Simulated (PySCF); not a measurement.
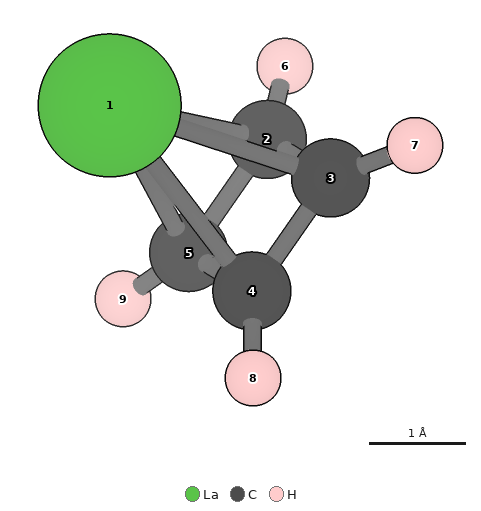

*The structure (ball-and-stick view, seen at a tilt; atoms are numbered from 1 in the order of the input). Sticks mark near contacts.*

C4H4La (charge +1): single-point calculation

System: C4H4La, charge +1.
Method: RKS PBE0, La def2-SVP with ECP46, C def2-SVP, H def2-SVP; non-relativistic Hamiltonian with a scalar-relativistic core potential; density fitting (PySCF 2.14.0).

It belongs to a series of runs on one base structure; here: singlet excitations, Tamm-Dancoff PBE0.

What the program printed
```
init E= -185.821882942229
  HOMO = -0.359068368462736  LUMO = -0.230845337469206  gap/eV = 3.48913
cycle= 1 E= -185.821882946115  delta_E= -3.89e-09  |g|= 1.25e-05  |ddm|= 0.000402
  HOMO = -0.359069050598973  LUMO = -0.230846598846575  gap/eV = 3.48911
Extra cycle  E= -185.821882946156  delta_E= -4.11e-11  |g|= 6.46e-06  |ddm|= 4.41e-05
converged SCF energy = -185.821882946156
```

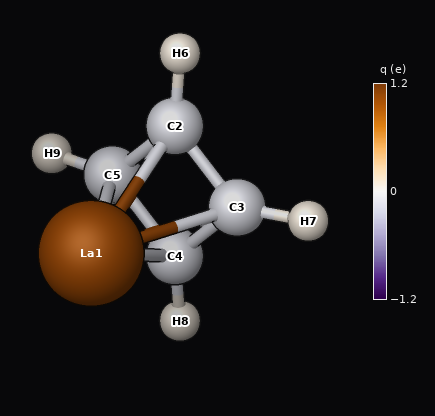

*Mulliken charges, as the colour of each atom (ball-and-stick view, seen at an oblique angle; atoms are numbered from 1 in the order of the input; Mulliken charges depend strongly on the basis).*

By element: La +1.13, C −0.11 and H +0.08 e.

This output came from the following input.

The input
```python
mol = gto.M(atom='''
La    -0.00000    -0.00000    -0.57262
C      1.02362    -0.00000     1.73876
C      0.00000     1.02362     1.73876
C     -1.02362     0.00000     1.73876
C     -0.00000    -1.02362     1.73876
H      2.10630    -0.00000     1.88340
H      0.00000     2.10630     1.88340
H     -2.10630     0.00000     1.88340
H     -0.00000    -2.10630     1.88340''',
    basis={'La': 'def2-SVP', 'C': 'def2-SVP', 'H': 'def2-SVP'},
    ecp={'La': 'def2-SVP'},
    charge=1, spin=0)
mf = dft.RKS(mol, xc='PBE0')
mf.grids.atom_grid = (50, 194)  # f atoms: at least (60, 302), unpruned
mf = mf.density_fit()  # La def2-universal-JKFIT, C def2-universal-JKFIT, H def2-universal-JKFIT
mf.conv_tol = 1e-08; mf.max_cycle = 55
mf.kernel(dm0)
```

The script is an equivalent of the set-up of the self-consistent field. The run itself was carried out by a driver, which started from the orbitals of the step before it where there was one and computed the further properties.

Launch command:
```bash
OMP_NUM_THREADS=2 python <driver script>
```

Summary

- outcome: converged
- total energy: −185.821883 hartree
- HOMO: −9.77 eV
- LUMO: −6.28 eV
- hardware: 2 threads of Arm Neoverse V1, 24 GiB of memory available, shared host
- wall time: 21 s (CPU time 41 s)
- peak memory: 2 GiB
